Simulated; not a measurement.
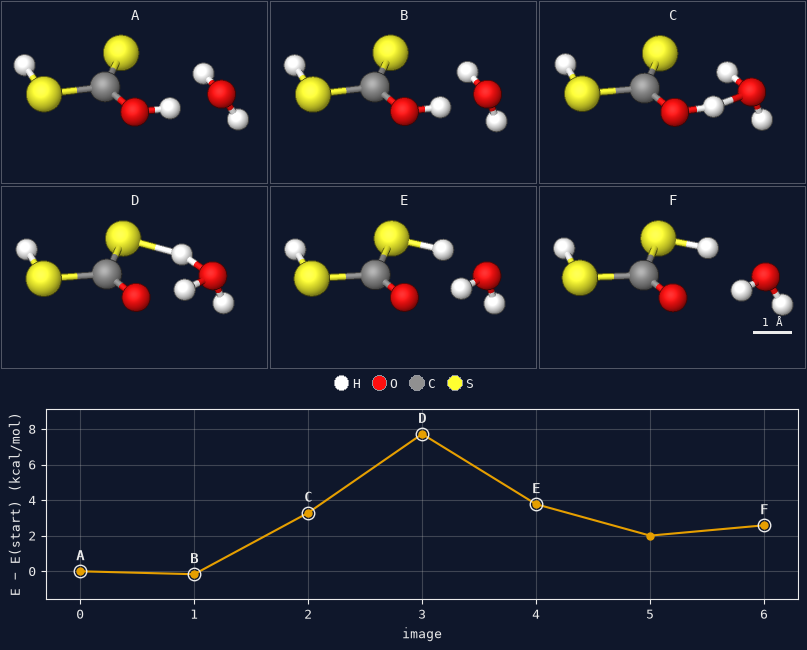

NEB run on CH₄O₂S₂. Images are numbered from 0 (start) to 6 (end). Frames A to F are images 0, 1, 2, 3, 4, 6. A ball-and-stick model, seen from a free direction.

These are results of an electronic-structure code, RKS PBE0-D4/def2-SVP, not measurements. Settings: 5 movable images; climbing image.

Describe the mechanism and the energy profile.

Answer. Breaking: 2 H–O (0.98–1.01 → 1.94 Å). Forming: H–O (1.61 → 0.97 Å), H–S (2.33 → 1.36 Å). Relative to the start the highest point is image 3 at +7.7 kcal/mol and the end lies at +2.6 kcal/mol, but the profile dips to +2.0 kcal/mol at image 5 on the way, so an end point isn't at the bottom of its valley along this path. The band converged in 10 iterations. The largest component of the band force went from 4.1 to 0.043 eV/Å. The climbing image converged on the top of the path. The largest force component is 0.34 eV/Å at the start and 0.34 eV/Å at the end; unless such forces sit on atoms held in place, that end is no minimum, and the barrier measured from it can be far off.

The run behind this (9 atoms in its input) took 1.7 min on 4 threads of Arm Neoverse V1. Command: `dft run in.yaml --threads 4 --pin off --events-out ev --progress --plain --max-ram 9574MiB`. The host was shared, so the time is rough. The program was a development build.
